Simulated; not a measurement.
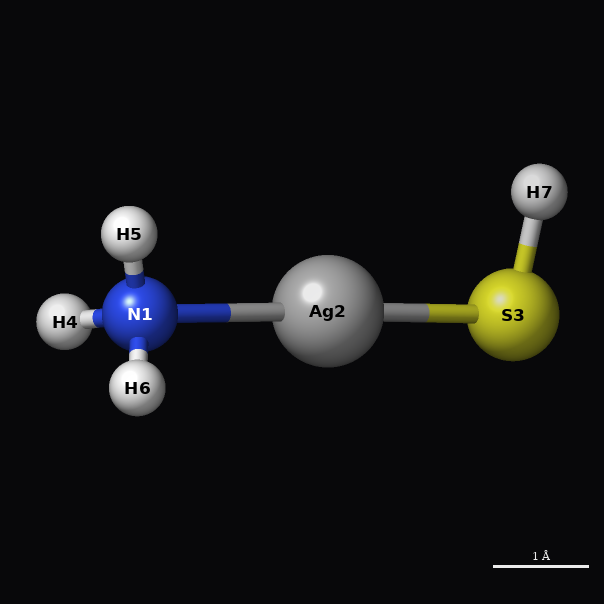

Simulated data, not a measurement (program: the program).

Orthographic view with a scale bar. Charge 0, singlet. Geometry: moved along internal coordinates away from the minimum.

Reconstruct the coordinates (Å) as seen: x to the right, y up, z towards the viewer, origin at the mean of the atomic positions.

```xyz
7
AgH4NS
N   -1.32  -0.19   0.74
Ag   0.67  -0.16  -0.45
S    2.63  -0.19  -1.64
H   -2.12  -0.27   0.12
H   -1.43   0.66   1.29
H   -1.35  -0.97   1.39
H    2.91   1.11  -1.45
```

The run behind this (7 atoms in its input) took 1.5 s of wall time on 4 threads (processor not recorded). The program was a development build.
